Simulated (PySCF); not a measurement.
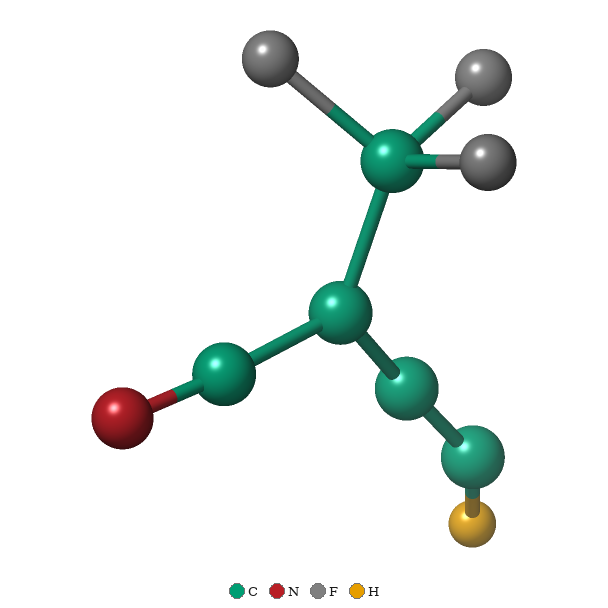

The species has charge −1 and is a spin singlet. Geometry: a frame of a GFN2-xTB molecular-dynamics simulation, not a minimum. Level of theory: PBE0/pcSseg-1, gas phase (PySCF 2.14.0).

Question: Estimate the HOMO energy (Kohn–Sham orbital).

Answer: −1.22 eV.

The PBE0/pcSseg-1 NMR shielding run behind this (10 atoms in its input) took 43 s of wall time on one thread (processor not recorded).
